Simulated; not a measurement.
# Simulated STM of Co monolayer on Be(0001), started ferromagnetic, part 2 of 3

Aim: Tersoff-Hamann images and vacuum spectra of Co monolayer on Be(0001), started ferromagnetic.

Plane-wave DFT, PBE, built-in PAW (the session's first sound run).

So far, work function, upper face (eV): step 2 (relaxing the slab) 5.14.

### 3. Band densities for the images

This step: plane-wave DFT, PBE, built-in PAW; Tersoff-Hamann images.

In the Tersoff-Hamann model the current follows the density of the states between the Fermi level and the bias, at the tip's place. That density is a faint tail, so the mesh is dense, empty bands are added and converged tightly, and narrow windows give the spectrum.

input.yaml

```yaml
crystal:
  lattice:
    - [4.58, 0.0, 0.0]
    - [1.145, 1.9831981747, 0.0]
    - [0.0, 0.0, 24.17686]
  atoms:
    - { symbol: Be, position: [0.0, 0.0, 0.3515758457] }
    - { symbol: Be, position: [0.5, 0.0, 0.3515758457] }
    - { symbol: Be, position: [0.33333333, 0.66666667, 0.4257879228] }
    - { symbol: Be, position: [0.83333333, 0.66666667, 0.4257879228] }
    - { symbol: Be, position: [-4.4e-09, 4.4e-09, 0.5004178271] }
    - { symbol: Be, position: [0.4999999956, 4.4e-09, 0.5004178271] }
    - { symbol: Be, position: [0.3333333266, 0.6666666734, 0.5757110137] }
    - { symbol: Be, position: [0.8333333266, 0.6666666734, 0.5757110137] }
    - { symbol: Co, position: [-7.7e-09, 7.7e-09, 0.6514256416], spin: 3.0 }
    - { symbol: Co, position: [0.4999999923, 7.7e-09, 0.6514256416], spin: 3.0 }
magnetization:
  spin_polarized: true
kpoints:
  mp_grid: { grid: [18, 30, 1] }
hamiltonian:
  xc: pbe
scf:
  occupations: { method: fermi_dirac, width: 0.05 }
  convergence: { dr2_threshold: 1.0e-09 }
  n_extra_bands: 22
efield:
  axis: 3
  dipole_correction: true
  ramp_position: 0.97
  ramp_width: 0.06
output:
  band_densities:
    - { e_range: [-0.2, 0] }
    - { e_range: [-0.7, 0] }
    - { e_range: [-1.5, 0] }
    - { e_range: [0, 0.2] }
    - { e_range: [0, 0.7] }
    - { e_range: [0, 1.5] }
    - { e_range: [-2.0, -1.8] }
    - { e_range: [-1.8, -1.6] }
    - { e_range: [-1.6, -1.4] }
    - { e_range: [-1.4, -1.2] }
    - { e_range: [-1.2, -1.0] }
    - { e_range: [-1.0, -0.8] }
    - { e_range: [-0.8, -0.6] }
    - { e_range: [-0.6, -0.4] }
    - { e_range: [-0.4, -0.2] }
    - { e_range: [0.2, 0.4] }
    - { e_range: [0.4, 0.6] }
    - { e_range: [0.6, 0.8] }
    - { e_range: [0.8, 1.0] }
    - { e_range: [1.0, 1.2] }
    - { e_range: [1.2, 1.4] }
    - { e_range: [1.4, 1.6] }
    - { e_range: [1.6, 1.8] }
    - { e_range: [1.8, 2.0] }
  band_residual_tolerance: 0.0001
  dos: { projected: true, e_range: [-5, 4] }
  write_potential: true
  write_density: true
  volumetric_format: npy
```

Started as:

```console
dft run input.yaml --threads 4 --pin off --max-ram 6144MiB --backend cpu --events-out ev --progress --plain --runs-dir out
```

Numbers of over 12 decimals in the logs are rounded to 6 here.

Log:

```text
Warning: crystal.symmetry: narrowed to the stabiliser of the k-point mesh — unitary ops 4 → 2; excluded 2 operations that carry a point of the 18×30×1 mesh (shift [0, 0, 0]) off the mesh (the run samples exactly the mesh kpoints.mp_grid names, as under crystal.symmetry.detect: false, and its converged state has the mesh's symmetry, not the crystal's; ε∞, the Born charges and the force constants of a linear response (`dielectric:` by the response, `phonons.method: dfpt`) are averaged over those of the crystal's operations that the state keeps within a tolerance, where `mesh_tensors`, `unaveraged_element` or `gamma_mean_max_change_ev_ang2` stands beside them; [rest of the remark cut]
[...]
Crystal: 10 atoms, lattice volume = 219.600 Å³
Basis set: ecut = 420 eV, 4315 PW (Γ)
Bands: 47, of which v1, the nominal top of the filled ones, is band 25 counted from 1 (24 counted from 0)
Symmetry: 2 space group operations
k-points: 272 of 540 (time reversal used)
[...]
Starting moments: Σ|m| = 6 μB on 2 of 10 sites
[...]
SCF iter   1: F=—  HF=-10993.743000 eV  |F-HF|=—  |Δ(HF+E_count)|=         —  Δρ=7.90e-2 (↑7.90e-2 ↓2.89e-2)  dr2=2.16e1  dr2_m=5.27e0  M=3.371 μB ∫|m|=3.584 μB  β_m=0.68  ethr=3.10e-3  p=0.000 e·Å  D=1.19e-6 V/Å  ΔV_dip=-0.00 eV  dr2_dipole=2.71e0  V_vac-E_F(+/−)=8.50/8.50 eV  ⟨swp⟩=11.4  Hψ=192270  notcnv=0  defer=2876
[...]
SCF iter  16: F=-10991.957569 eV  HF=-10991.957569 eV  |F-HF|=2.91e-11  |Δ(HF+E_count)|=  6.00e-11  Δρ=7.78e-8 (↑2.81e-8 ↓7.78e-8)  dr2=3.43e-11  dr2_m=1.69e-12  M=2.145 μB ∫|m|=2.542 μB  ethr=2.00e-12  p=0.006 e·Å  D=4.54e-3 V/Å  ΔV_dip=-0.11 eV  dr2_dipole=8.93e-12  V_vac-E_F(+/−)=5.15/5.26 eV  ⟨swp⟩=21.2  Hψ=194574  notcnv=0
SCF 1 converged in 16 iterations: F = -10991.957569 eV  dr2 = 3.43e-11
[...]
SCF converged after 16 iterations
Magnetization: 2.1452 μB (26.0726 up, 23.9274 down)
Absolute magnetization: 2.5436 μB (∫|ρ↑−ρ↓|, with the PAW one-centre terms)
[...]
Per-site moments (μB) at R_I (Å): [(-0.00266595, 0.919351), (-0.00266595, 0.919351), (-0.00162516, 0.919351), (-0.00162516, 0.919351), (0.012141, 0.922709), (0.012141, 0.922709), (-0.010021, 0.928053), (-0.010021, 0.928053), (1.111195, 0.931457), (1.111195, 0.931457)]
Free energy (F): -10991.957569 eV
[...]
Internal energy: -10991.911947 eV  (E = F + TS)
E sigma→0 (E₀):  -10991.934758 eV
Entropy (-TS):   -0.045622 eV (-4.562 meV/atom)
Fermi energy:    0.947923 eV
Dipole field:    D = 0.004532 V/Å  (p = 0.005499 e·Å, saw-weighted, corrected)
Work function:   Φ+ = 5.1545 eV   Φ− = 5.2640 eV
[...]
--- Band table (eV; the first three rows and the last of 544) ---
  k-point 0 ↑: bands = [... 21 lower, -1.0029, -0.3369, -0.3282, 0.2014, 0.2019, 0.2405, 1.3059, 2.0339, ... 18 higher]
  k-point 1 ↑: bands = [... 21 lower, -0.9426, -0.4319, -0.3621, 0.1955, 0.2378, 0.3223, 1.1074, 2.2049, ... 18 higher]
  k-point 2 ↑: bands = [... 21 lower, -0.7630, -0.6289, -0.4343, 0.1778, 0.1916, 0.5708, 0.7790, 2.4950, ... 18 higher]
  k-point 271 ↓: bands = [... 21 lower, 0.1220, 0.5705, 0.5705, 2.1739, 2.1739, 3.5402, 3.5402, 4.2921, ... 18 higher]
--- Band densities, each state counted as filled ---
  window                                       electrons  max residual (eV)  cut levels
  e_range: [-0.2, 0]                 0.477778 + 0.577778             6.9e-6           0
  e_range: [-0.7, 0]                 1.285185 + 1.659259             6.9e-6           0
  e_range: [-1.5, 0]                 4.224074 + 4.438889             6.9e-6           0
  e_range: [0, 0.2]                  0.381481 + 0.640741             1.3e-5           0
  e_range: [0, 0.7]                  1.027778 + 2.400000             4.9e-5           0
  e_range: [0, 1.5]                  1.729630 + 3.483333             5.0e-5           0
  e_range: [-2, -1.8]                0.672222 + 0.631481             5.2e-6           0
  e_range: [-1.8, -1.6]              0.707407 + 0.655556             5.2e-6           0
  e_range: [-1.6, -1.4]              0.718519 + 0.933333             5.0e-6           0
  e_range: [-1.4, -1.2]              0.848148 + 0.803704             5.2e-6           0
  e_range: [-1.2, -1]                0.700000 + 0.635185             5.2e-6           0
  e_range: [-1, -0.8]                0.603704 + 0.470370             5.1e-6           0
  e_range: [-0.8, -0.6]              0.494444 + 0.396296             5.1e-6           0
  e_range: [-0.6, -0.4]              0.281481 + 0.462963             4.7e-6           0
  e_range: [-0.4, -0.2]              0.437037 + 0.511111             5.2e-6           0
  e_range: [0.2, 0.4]                0.257407 + 0.518519             1.4e-5           0
  e_range: [0.4, 0.6]                0.262963 + 0.818519             4.9e-5           0
  e_range: [0.6, 0.8]                0.248148 + 0.570370             4.9e-5           0
  e_range: [0.8, 1]                  0.148148 + 0.355556             5.0e-5           0
  e_range: [1, 1.2]                  0.190741 + 0.281481             3.5e-5           0
  e_range: [1.2, 1.4]                0.151852 + 0.212963             4.5e-5           0
  e_range: [1.4, 1.6]                0.196296 + 0.198148             4.8e-5           0
  e_range: [1.6, 1.8]                0.144444 + 0.222222             4.1e-5           0
  e_range: [1.8, 2]                  0.211111 + 0.162963             3.3e-5           0
```

Elapsed: 4 min, on 4 threads of Arm Neoverse V2, shared host; peak memory 5.2 GiB.

The column dr2 measures how far the density is from self-consistency, as an energy; F and HF (Harris–Foulkes) agree once it is small.

Numbers from this step:

* energy at zero smearing: -10991.9348 eV
* total moment: 2.145 μB
* work function, upper face: 5.154 eV
* work function, lower face: 5.264 eV
* dipole along the normal: 0.005499 e·Å
* decay constant at -0.2 V: 1.184 Å⁻¹
* decay constant at -0.7 V: 1.196 Å⁻¹
* decay constant at -1.5 V: 1.276 Å⁻¹
* decay constant at +0.2 V: 1.169 Å⁻¹
* decay constant at +0.7 V: 1.180 Å⁻¹
* decay constant at +1.5 V: 1.117 Å⁻¹
* step between the vacuum levels: -0.1095 eV

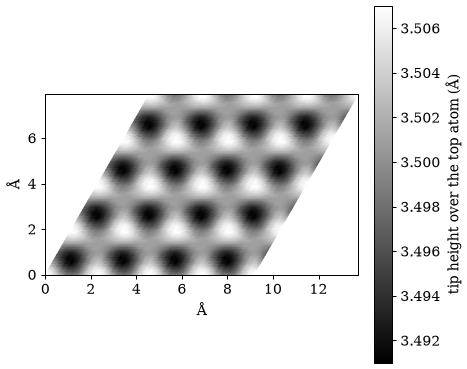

Tip height over the top atom over a1 and a2. Constant current at the density 1.598e-05 e/Å^3, sample bias +0.2 V. The cell is repeated, with its origin at the lower left corner.

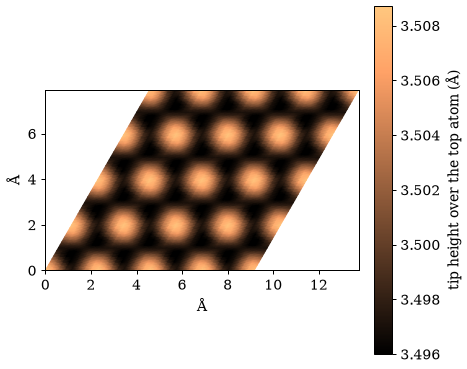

Tip height over the top atom over a1 and a2. Constant current at the density 6.923e-05 e/Å^3, sample bias +0.7 V. The cell is repeated, with its origin at the lower left corner.

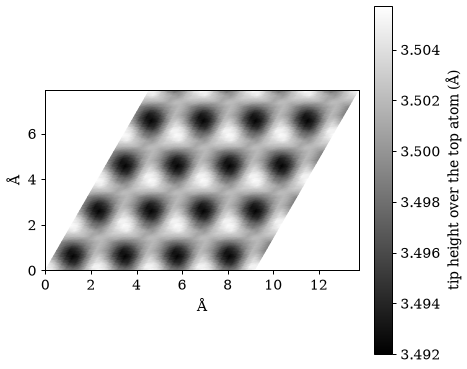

Tip height over the top atom over a1 and a2. Constant current at the density 1.347e-05 e/Å^3, sample bias -0.2 V. The cell is repeated, with its origin at the lower left corner.

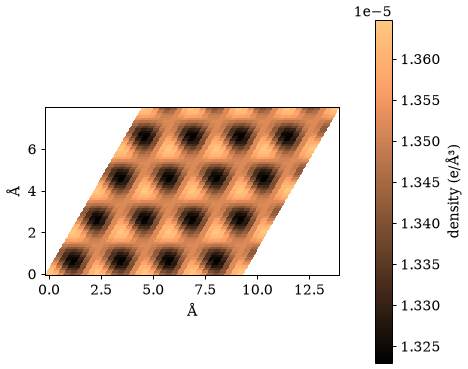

Density over a1 and a2. Constant height 3.5 Å over the top atom, sample bias -0.2 V. The cell is repeated, with its origin at the lower left corner.

The local density of states 4 A over the top atom by energy, zero at the Fermi level; values in e/(Å³ eV):

| energy (eV) | mean over the cell | over the first top atom | over the second top atom | over Co (atom 9) | over Be (atom 7) |
| --- | --- | --- | --- | --- | --- |
| -1.90 | 1.2e-5 | 1.2e-5 | 1.2e-5 | 1.2e-5 | 1.2e-5 |
| -1.70 | 1.7e-5 | 1.7e-5 | 1.7e-5 | 1.7e-5 | 1.7e-5 |
| -1.50 | 3.9e-5 | 3.9e-5 | 3.9e-5 | 3.9e-5 | 3.9e-5 |
| -1.30 | 7.2e-5 | 7.2e-5 | 7.2e-5 | 7.2e-5 | 7.2e-5 |
| -1.10 | 6.0e-5 | 6.0e-5 | 6.0e-5 | 6.0e-5 | 6.0e-5 |
| -0.90 | 1.8e-6 | 1.8e-6 | 1.8e-6 | 1.8e-6 | 1.9e-6 |
| -0.70 | 3.9e-6 | 3.9e-6 | 3.9e-6 | 3.9e-6 | 4.0e-6 |
| -0.50 | 9.0e-6 | 9.0e-6 | 9.0e-6 | 9.0e-6 | 9.1e-6 |
| -0.30 | 1.5e-5 | 1.6e-5 | 1.6e-5 | 1.6e-5 | 1.5e-5 |
| -0.10 | 2.1e-5 | 2.1e-5 | 2.1e-5 | 2.1e-5 | 2.1e-5 |
| 0.10 | 2.5e-5 | 2.5e-5 | 2.5e-5 | 2.5e-5 | 2.5e-5 |
| 0.30 | 2.6e-5 | 2.7e-5 | 2.7e-5 | 2.7e-5 | 2.6e-5 |
| 0.50 | 3.3e-5 | 3.3e-5 | 3.3e-5 | 3.3e-5 | 3.2e-5 |
| 0.70 | 5.4e-5 | 5.4e-5 | 5.4e-5 | 5.4e-5 | 5.4e-5 |
| 0.90 | 6.7e-5 | 6.7e-5 | 6.7e-5 | 6.7e-5 | 6.7e-5 |
| 1.10 | 9.6e-5 | 9.6e-5 | 9.6e-5 | 9.6e-5 | 9.6e-5 |
| 1.30 | 7.4e-5 | 7.4e-5 | 7.4e-5 | 7.4e-5 | 7.4e-5 |
| 1.50 | 9.3e-5 | 9.3e-5 | 9.3e-5 | 9.3e-5 | 9.3e-5 |
| 1.70 | 8.4e-5 | 8.4e-5 | 8.4e-5 | 8.4e-5 | 8.4e-5 |
| 1.90 | 8.5e-5 | 8.6e-5 | 8.6e-5 | 8.6e-5 | 8.5e-5 |

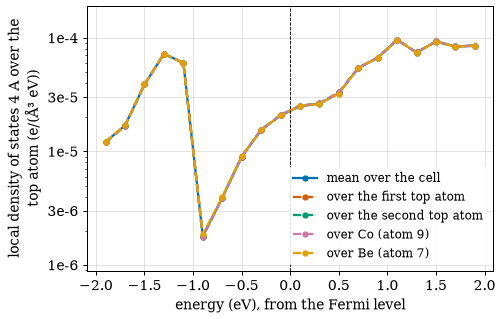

Local density of states 4 A over the top atom against energy.

Spin polarisation of the vacuum states at 4 A against energy, zero at the Fermi level:

| energy (eV) | mean over the cell | over the first top atom | over the second top atom | over Co (atom 9) | over Be (atom 7) |
| --- | --- | --- | --- | --- | --- |
| -1.90 | 0.614 | 0.626 | 0.626 | 0.626 | 0.608 |
| -1.70 | 0.488 | 0.503 | 0.503 | 0.503 | 0.482 |
| -1.50 | -0.460 | -0.459 | -0.459 | -0.459 | -0.461 |
| -1.30 | -0.745 | -0.745 | -0.745 | -0.745 | -0.745 |
| -1.10 | -0.974 | -0.974 | -0.974 | -0.974 | -0.973 |
| -0.90 | -0.144 | -0.142 | -0.142 | -0.142 | -0.125 |
| -0.70 | 0.487 | 0.514 | 0.514 | 0.514 | 0.488 |
| -0.50 | 0.783 | 0.795 | 0.795 | 0.795 | 0.767 |
| -0.30 | 0.848 | 0.853 | 0.853 | 0.853 | 0.840 |
| -0.10 | 0.884 | 0.884 | 0.884 | 0.884 | 0.873 |
| 0.10 | 0.902 | 0.897 | 0.897 | 0.897 | 0.894 |
| 0.30 | 0.907 | 0.901 | 0.901 | 0.901 | 0.910 |
| 0.50 | 0.834 | 0.815 | 0.815 | 0.815 | 0.847 |
| 0.70 | 0.569 | 0.567 | 0.567 | 0.567 | 0.573 |
| 0.90 | -0.148 | -0.148 | -0.148 | -0.148 | -0.147 |
| 1.10 | -0.162 | -0.163 | -0.163 | -0.163 | -0.162 |
| 1.30 | -0.304 | -0.305 | -0.305 | -0.305 | -0.304 |
| 1.50 | -0.120 | -0.120 | -0.120 | -0.120 | -0.120 |
| 1.70 | -0.475 | -0.475 | -0.475 | -0.475 | -0.475 |
| 1.90 | -0.0636 | -0.0628 | -0.0628 | -0.0628 | -0.0640 |

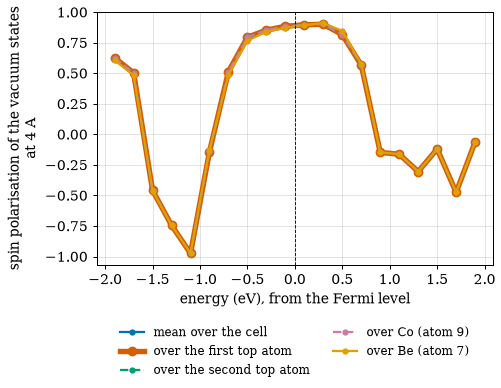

Spin polarisation of the vacuum states at 4 A, plotted against energy.

States from 0 to 1.5 eV. Planar mean of the window's density against height over the top atom:

| height over the top atom (Å) | planar mean of the window's density (e/Å³) |
| --- | --- |
| 1.50 | 0.0157 |
| 1.75 | 0.00987 |
| 2.00 | 0.00601 |
| 2.25 | 0.00362 |
| 2.50 | 0.00216 |
| 2.75 | 0.00128 |
| 3.00 | 7.5e-4 |
| 3.25 | 4.4e-4 |
| 3.50 | 2.6e-4 |
| 3.75 | 1.5e-4 |
| 4.00 | 8.5e-5 |
| 4.25 | 4.8e-5 |
| 4.50 | 2.7e-5 |
| 4.75 | 1.5e-5 |
| 5.00 | 8.7e-6 |
| 5.25 | 4.9e-6 |
| 5.50 | 2.7e-6 |
| 5.75 | 1.5e-6 |
| 6.00 | 8.6e-7 |
| 6.25 | 4.8e-7 |
| 6.50 | 2.7e-7 |
| 6.75 | 1.5e-7 |

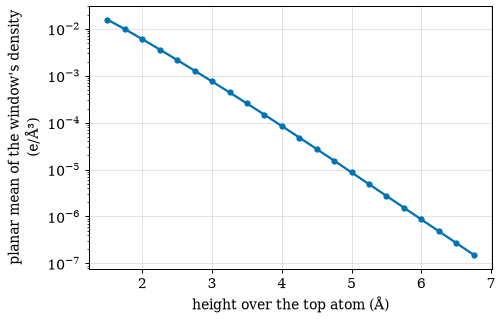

Planar mean of the window's density against height over the top atom.

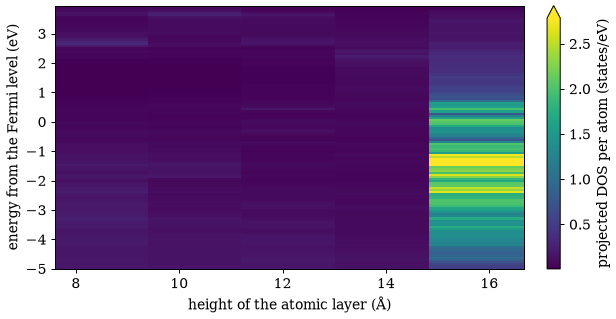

Projected DOS per atom over height of the atomic layer and energy from the Fermi level. Layers: Be2 Be2 Be2 Be2 Co2 from below.

Site moment by atom:

| atom | site moment (μB) |
| --- | --- |
| Be1 | 0.00 |
| Be2 | 0.00 |
| Be3 | 0.00 |
| Be4 | 0.00 |
| Be5 | 0.01 |
| Be6 | 0.01 |
| Be7 | -0.01 |
| Be8 | -0.01 |
| Co9 | 1.11 |
| Co10 | 1.11 |

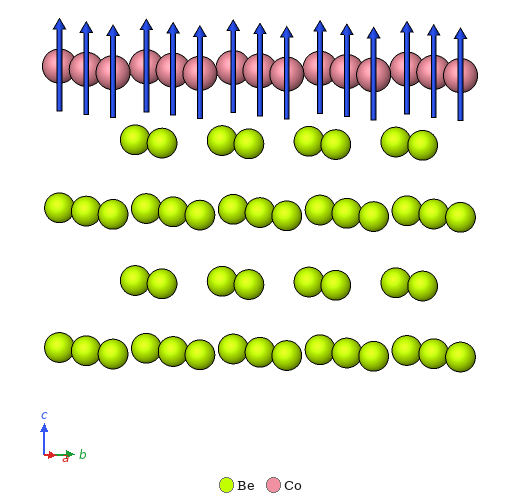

Site moment as arrows, the longest 1.11 μB. Up and down stand for the sign. Arrows give size and sign along the axis of quantisation, drawn up and down the page. 1×4×1 cells are drawn. Some periodic images of atoms are drawn too.

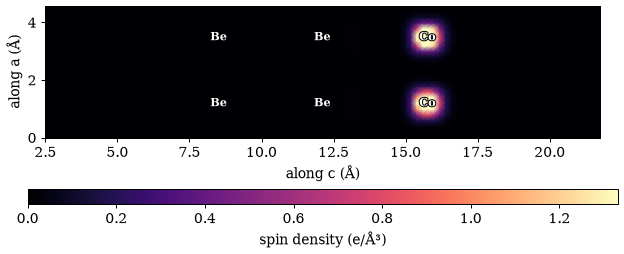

Spin density in the ca plane at fractional y = 0.000, with atoms of Be and Co within 0.2 Å of it. The map starts off the cell's origin, so that atoms lie inside it. The far vacuum is left out of the map.

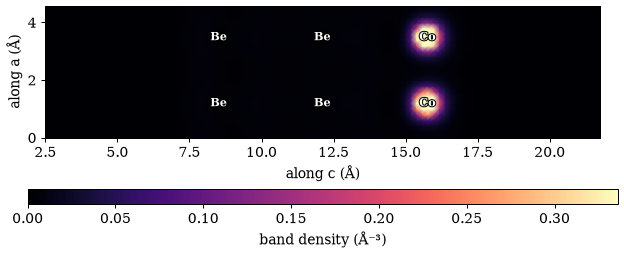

Band density in the ca plane at fractional y = 0.000, with atoms of Be and Co within 0.2 Å of it. The map starts off the cell's origin, so that atoms lie inside it. The far vacuum is left out of the map.

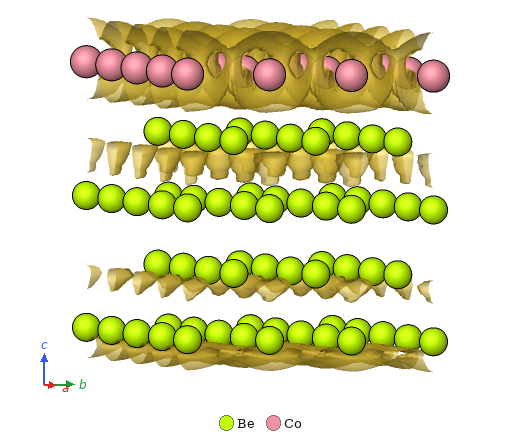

Surface of band density = 0.0065 Å⁻³, which holds about 70 % of the integral of its size. 2×3×1 cells are drawn.

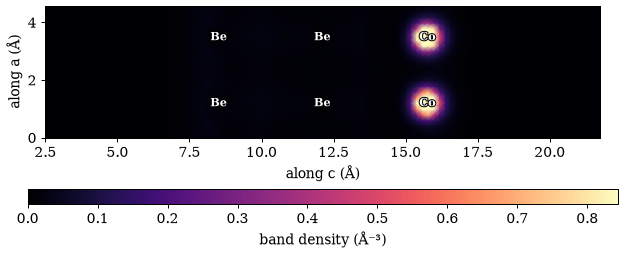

Band density in the ca plane at fractional y = 0.000, with atoms of Be and Co within 0.2 Å of it. The map starts off the cell's origin, so that atoms lie inside it. The far vacuum is left out of the map.

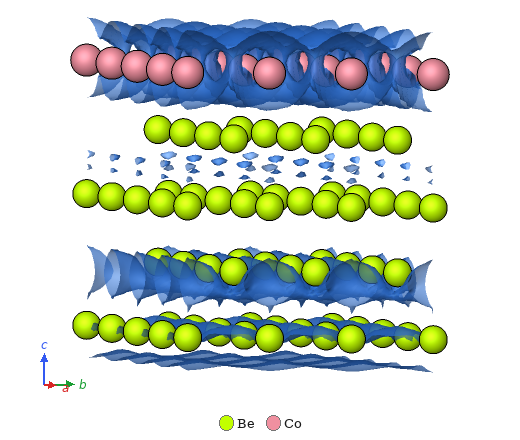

Surface of band density = 0.02 Å⁻³, which holds about 70 % of the integral of its size. 2×3×1 cells are drawn.

By hand: a state at energy E under a flat barrier decays with κ = 0.512 √(barrier in eV) Å⁻¹. For the window at +0.2 V the mean barrier is 5.15 − (+0.10) = 5.05 eV, so κ = 1.15 Å⁻¹ for states at the zone centre; the fit gives 1.17 Å⁻¹. The two agree.

Over the biases and setpoints the corrugation runs from 0.0034 to 0.016 Å.

(Continued in part 3 of 3.)

[Logs are printed without paths, hosts, clocks, repeated set-up lines and the standing remarks that a program may print on its own settings, such as how far it seeks lower states.]

[Hosts, paths, dates, database ids (printed as entryN), source tags and the programs' standing remarks are cut or masked in the printed files.]
